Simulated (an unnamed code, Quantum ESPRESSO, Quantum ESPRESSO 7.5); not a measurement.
# Complex bands of ZrO2, fluorite type, lattice constant set to 4.767 Å

How good a tunnel barrier is ZrO2, fluorite type, lattice constant set to 4.767 Å?

Method: plane-wave DFT, LDA, GBRV ultrasoft pseudopotentials (cross-check by the unnamed code with PAW datasets), in Quantum ESPRESSO 7.5.

## (1) Set-up

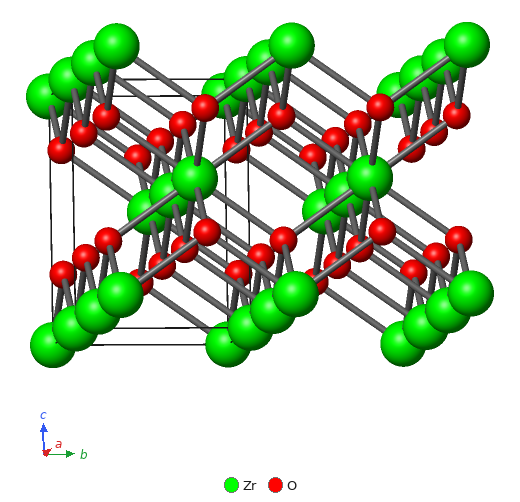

The cell as given, from the side, with the c axis up (zirconium green, oxygen red). 3×2×1 cells are drawn. Some periodic images of atoms are drawn too.

## (2) SCF with pw.x

pwcond needs a cell whose third axis lies along the current and stands perpendicular to the other two.

Input file scf.in:

```
&control
  prefix = 'scf'
  outdir = './out'
  pseudo_dir = './pseudo'
  calculation = 'scf'
  tprnfor = .true.
/
&system
  ibrav = 0
  nat = 6
  ntyp = 2
  ecutwfc = 40
  ecutrho = 200
  occupations = 'fixed'
  nbnd = 28
/
&electrons
  conv_thr = 1e-09
  mixing_beta = 0.6
  electron_maxstep = 120
/
ATOMIC_SPECIES
  Zr  91.2240  zr_lda_v1.uspp.F.UPF
  O   15.9990  o_lda_v1.2.uspp.F.UPF
CELL_PARAMETERS angstrom
  3.37077802591627 0.00000000000000 0.00000000000000
  0.00000000000000 3.37077802591627 0.00000000000000
  0.00000000000000 0.00000000000000 4.76700000000000
ATOMIC_POSITIONS crystal
  Zr  0.000000000000 0.000000000000 0.000000000000
  O   0.500000000000 0.000000000000 0.250000000000
  O   0.000000000000 0.500000000000 0.250000000000
  Zr  0.500000000000 0.500000000000 0.500000000000
  O   0.500000000000 0.000000000000 0.750000000000
  O   0.000000000000 0.500000000000 0.750000000000
K_POINTS automatic
  8 8 6 0 0 0
```

On the command line:

```console
$ OMP_NUM_THREADS=1 mpirun -n 2 pw.x -nk 2 -in scf.in > scf.out
```

Output:

```text
Program PWSCF v.7.5 starts
[citation notice left out]

     Parallel version (MPI & OpenMP), running on       2 processor cores
     Number of MPI processes:                 2
     Threads/MPI process:                     1

     MPI processes distributed on     1 nodes
[...]
Current dimensions of program PWSCF are:
     Max number of different atomic species (ntypx) = 10
     Max number of k-points (npk) =  40000
     Max angular momentum in pseudopotentials (lmaxx) =  4
     Found identity + ( -0.5000 -0.5000 -0.5000) symmetry
     This is a supercell, fractional translations are disabled
     Message from routine setup:
     using ibrav=0 with symmetry is DISCOURAGED, use correct ibrav instead

     K-points division:     npool     =       2
     Subspace diagonalization in iterative solution of the eigenvalue problem:
     a serial algorithm will be used

     G-vector sticks info
     --------------------
     sticks:   dense  smooth     PW     G-vecs:    dense   smooth      PW
     Sum         657     517    161                17545    12449    2173

     Using Slab Decomposition

     bravais-lattice index     =            0
     lattice parameter (alat)  =       6.3698  a.u.
     unit-cell volume          =     365.5124 (a.u.)^3
     number of atoms/cell      =            6
     number of atomic types    =            2
     number of electrons       =        48.00
     number of Kohn-Sham states=           28
     kinetic-energy cutoff     =      40.0000  Ry
     charge density cutoff     =     200.0000  Ry
     scf convergence threshold =      1.0E-09
     mixing beta               =       0.6000
     number of iterations used =            8  plain     mixing
     Exchange-correlation= SLA  PZ   NOGX NOGC
                           (   1   1   0   0   0   0   0)

     celldm(1)=   6.369847  celldm(2)=   0.000000  celldm(3)=   0.000000
     celldm(4)=   0.000000  celldm(5)=   0.000000  celldm(6)=   0.000000

     crystal axes: (cart. coord. in units of alat)
               a(1) = (   1.000000   0.000000   0.000000 )
               a(2) = (   0.000000   1.000000   0.000000 )
               a(3) = (   0.000000   0.000000   1.414214 )

     reciprocal axes: (cart. coord. in units 2 pi/alat)
               b(1) = (  1.000000  0.000000  0.000000 )
               b(2) = (  0.000000  1.000000  0.000000 )
               b(3) = (  0.000000  0.000000  0.707107 )

     PseudoPot. # 1 for Zr read from file:
     ./pseudo/zr_lda_v1.uspp.F.UPF
     Pseudo is Ultrasoft + core correction, Zval = 12.0
     Generated by new atomic code, or converted to UPF format
     Using radial grid of  887 points,  6 beta functions with:
                l(1) =   0
                l(2) =   0
                l(3) =   1
                l(4) =   1
                l(5) =   2
                l(6) =   2
     Q(r) pseudized with  6 coefficients,  rinner =    1.200   1.200   1.200
                                                       1.200   1.200

     PseudoPot. # 2 for O  read from file:
     ./pseudo/o_lda_v1.2.uspp.F.UPF
     Pseudo is Ultrasoft + core correction, Zval =  6.0
     Generated by new atomic code, or converted to UPF format
     Using radial grid of  737 points,  5 beta functions with:
                l(1) =   0
                l(2) =   0
                l(3) =   1
                l(4) =   1
                l(5) =   2
     Q(r) pseudized with  8 coefficients,  rinner =    0.900   0.900   0.900
                                                       0.900   0.900

     atomic species   valence    mass     pseudopotential
     Zr               12.00    91.22400     Zr( 1.00)
     O                 6.00    15.99900     O ( 1.00)

     16 Sym. Ops., with inversion, found

   Cartesian axes

     site n.     atom                  positions (alat units)
         1        Zr     tau(   1) = (   0.0000000   0.0000000   0.0000000  )
         2        O      tau(   2) = (   0.5000000   0.0000000   0.3535534  )
         3        O      tau(   3) = (   0.0000000   0.5000000   0.3535534  )
         4        Zr     tau(   4) = (   0.5000000   0.5000000   0.7071068  )
         5        O      tau(   5) = (   0.5000000   0.0000000   1.0606602  )
         6        O      tau(   6) = (   0.0000000   0.5000000   1.0606602  )

     number of k points=    60
                       cart. coord. in units 2pi/alat
        k(    1) = (   0.0000000   0.0000000   0.0000000), wk =   0.0052083
        k(    2) = (   0.0000000   0.0000000   0.1178511), wk =   0.0104167
        k(    3) = (   0.0000000   0.0000000   0.2357023), wk =   0.0104167
        k(    4) = (   0.0000000   0.0000000  -0.3535534), wk =   0.0052083
        k(    5) = (   0.0000000   0.1250000   0.0000000), wk =   0.0208333
        k(    6) = (   0.0000000   0.1250000   0.1178511), wk =   0.0416667
        k(    7) = (   0.0000000   0.1250000   0.2357023), wk =   0.0416667
        k(    8) = (   0.0000000   0.1250000  -0.3535534), wk =   0.0208333
        k(    9) = (   0.0000000   0.2500000   0.0000000), wk =   0.0208333
        k(   10) = (   0.0000000   0.2500000   0.1178511), wk =   0.0416667
[...]
k(   60) = (  -0.5000000  -0.5000000  -0.3535534), wk =   0.0052083

     Dense  grid:    17545 G-vectors     FFT dimensions: (  30,  30,  45)

     Smooth grid:    12449 G-vectors     FFT dimensions: (  25,  25,  40)

     Estimated max dynamical RAM per process >      62.00 MB

     Estimated total dynamical RAM >     119.72 MB

     Check: negative core charge=   -0.000004

     Initial potential from superposition of free atoms

     starting charge      47.9964, renormalised to      48.0000

     negative rho (up, down):  1.227E-01 0.000E+00
     Starting wfcs are   42 randomized atomic wfcs

     total cpu time spent up to now is        2.1 secs

     per-process dynamical memory:    40.8 Mb

     Self-consistent Calculation

     iteration #  1     ecut=    40.00 Ry     beta= 0.60
     Davidson diagonalization with overlap
     ethr =  1.00E-02,  avg # of iterations =  2.0

     negative rho (up, down):  1.278E-01 0.000E+00

     total cpu time spent up to now is        5.0 secs

     total energy              =    -327.71963247 Ry
     estimated scf accuracy    <       2.11557904 Ry

     iteration #  2     ecut=    40.00 Ry     beta= 0.60
[...]
negative rho (up, down):  1.296E-01 0.000E+00

[...]
total energy              =    -328.30649421 Ry
     estimated scf accuracy    <       1.45930762 Ry

     iteration #  3     ecut=    40.00 Ry     beta= 0.60
[...]
negative rho (up, down):  1.312E-01 0.000E+00

[...]
total energy              =    -328.59590184 Ry
     estimated scf accuracy    <       0.01030652 Ry

     iteration #  4     ecut=    40.00 Ry     beta= 0.60
[...]
negative rho (up, down):  1.318E-01 0.000E+00

[...]
total energy              =    -328.60063965 Ry
     estimated scf accuracy    <       0.01238820 Ry

     iteration #  5     ecut=    40.00 Ry     beta= 0.60
[...]
negative rho (up, down):  1.325E-01 0.000E+00

[...]
total energy              =    -328.60307828 Ry
     estimated scf accuracy    <       0.00007115 Ry

     iteration #  6     ecut=    40.00 Ry     beta= 0.60
[...]
negative rho (up, down):  1.323E-01 0.000E+00

[...]
total energy              =    -328.60304799 Ry
     estimated scf accuracy    <       0.00082658 Ry

     iteration #  7     ecut=    40.00 Ry     beta= 0.60
[...]
negative rho (up, down):  1.323E-01 0.000E+00

[...]
total energy              =    -328.60315542 Ry
     estimated scf accuracy    <       0.00001899 Ry

     iteration #  8     ecut=    40.00 Ry     beta= 0.60
[...]
negative rho (up, down):  1.323E-01 0.000E+00

[...]
total energy              =    -328.60316085 Ry
     estimated scf accuracy    <       0.00000017 Ry

     iteration #  9     ecut=    40.00 Ry     beta= 0.60
[...]
negative rho (up, down):  1.323E-01 0.000E+00

[...]
total energy              =    -328.60316100 Ry
     estimated scf accuracy    <       0.00000010 Ry

     iteration # 10     ecut=    40.00 Ry     beta= 0.60
[...]
negative rho (up, down):  1.323E-01 0.000E+00

[...]
total energy              =    -328.60316091 Ry
     estimated scf accuracy    <       0.00000019 Ry

     iteration # 11     ecut=    40.00 Ry     beta= 0.60
[...]
negative rho (up, down):  1.323E-01 0.000E+00

[...]
End of self-consistent calculation

          k = 0.0000 0.0000 0.0000 (  1539 PWs)   bands (ev):

   -31.6384 -31.4588 -11.2087  -9.9215  -9.9215  -9.5101  -9.5101  -9.5101
    -3.4648  -1.9398  -0.0469   0.1943   8.1316   8.8655   8.8655   8.8655
    12.0000  12.0000  13.5753  13.5753  14.7873  14.7873  14.7874  15.4086
    19.1471  19.1471  19.7869  21.1534

          k = 0.0000 0.0000 0.1179 (  1566 PWs)   bands (ev):

   -31.6265 -31.4710 -11.1218  -9.8949  -9.8949  -9.6674  -9.5389  -9.5389
    -3.2070  -1.8427  -0.2199  -0.0741   8.4869   8.9888   8.9888   9.2503
    11.5111  11.5111  13.9913  13.9913  14.0259  14.7944  14.8322  14.8322
    19.2529  19.5653  19.9332  20.9767

          k = 0.0000 0.0000 0.2357 (  1582 PWs)   bands (ev):

   -31.5940 -31.5042 -10.8712 -10.0487  -9.8217  -9.8217  -9.6162  -9.6162
    -2.5355  -1.5625  -0.7644  -0.6431   9.3522   9.3522   9.4541  10.2928
    10.6891  10.6891  12.4707  13.3789  14.5643  14.5643  14.9104  14.9104
    19.5567  20.1982  20.2644  20.5373

          k = 0.0000 0.0000-0.3536 (  1538 PWs)   bands (ev):

   -31.5493 -31.5493 -10.4905 -10.4905  -9.7199  -9.7199  -9.7199  -9.7199
    -1.6543  -1.6543  -1.1366  -1.1366   9.9341   9.9341   9.9341   9.9341
    10.8461  10.8461  11.7574  11.7574  14.8726  14.8726  14.8726  14.8726
    20.0147  20.0147  20.4621  20.4621

          k = 0.0000 0.1250 0.0000 (  1555 PWs)   bands (ev):

   -31.6252 -31.4590 -11.1281 -10.0607  -9.9001  -9.7037  -9.5446  -9.5197
    -3.1825  -1.7657  -0.2336   0.0552   8.3663   8.9979   9.0005   9.2940
    11.7496  11.9791  13.3235  13.7268  14.3720  14.3779  14.8396  15.3242
    19.3518  19.5541  19.9605  21.1563

          k = 0.0000 0.1250 0.1179 (  1562 PWs)   bands (ev):

   -31.6142 -31.4703 -11.0592 -10.0194  -9.8754  -9.8682  -9.5461  -9.5382
    -2.9703  -1.6893  -0.3621  -0.1809   8.6951   9.1074   9.1097   9.6362
    11.4186  11.4656  13.7838  13.9888  14.1258  14.4409  14.4490  14.7530
    19.6123  19.7344  20.0803  20.9536

[...]
highest occupied, lowest unoccupied level (ev):    15.4086   19.1471

!    total energy              =    -328.60316094 Ry
     estimated scf accuracy    <          3.2E-10 Ry

     The total energy is the sum of the following terms:
     one-electron contribution =     -22.37280940 Ry
     hartree contribution      =      47.95732417 Ry
     xc contribution           =     -65.62157347 Ry
     ewald contribution        =    -288.56610224 Ry

     convergence has been achieved in  11 iterations

     negative rho (up, down):  1.323E-01 0.000E+00

     Forces acting on atoms (cartesian axes, Ry/au):

     atom    1 type  1   force =     0.00000000    0.00000000    0.00000000
     atom    2 type  2   force =     0.00000000    0.00000000   -0.00000358
     atom    3 type  2   force =     0.00000000    0.00000000   -0.00000358
     atom    4 type  1   force =     0.00000000    0.00000000    0.00000000
     atom    5 type  2   force =     0.00000000    0.00000000    0.00000358
     atom    6 type  2   force =     0.00000000    0.00000000    0.00000358

     Total force =     0.000007     Total SCF correction =     0.000005
     SCF correction compared to forces is large: reduce conv_thr to get better values

[...]
=------------------------------------------------------------------------------=
   JOB DONE.
=------------------------------------------------------------------------------=
```

The job ended after 43 s (2 MPI ranks of Arm Neoverse N1, shared host; peak memory 0.2 GiB).

Read from the output:

```
free energy                          : -4470.8738 eV
valence top, on the run's zero       : 15.41 eV
conduction bottom, on the run's zero : 19.15 eV
gap by band count                    : 3.739 eV
```

The run needed 11 iterations to bring the estimated error under 1e-09 Ry.

[end of part 1 of 3]

[Logs are printed without paths, hosts, clocks, repeated set-up lines and the standing remarks that a program may print on its own settings, such as how far it seeks lower states.]

[Hosts, paths, dates, database ids (printed as entryN), source tags and the programs' standing remarks are cut or masked in the printed files.]

[Maps of the electrostatic potential energy from the unnamed code leave out the sawtooth potential of an applied field or a dipole correction, so their vacuum need not be flat; planar profiles and work functions include it.]
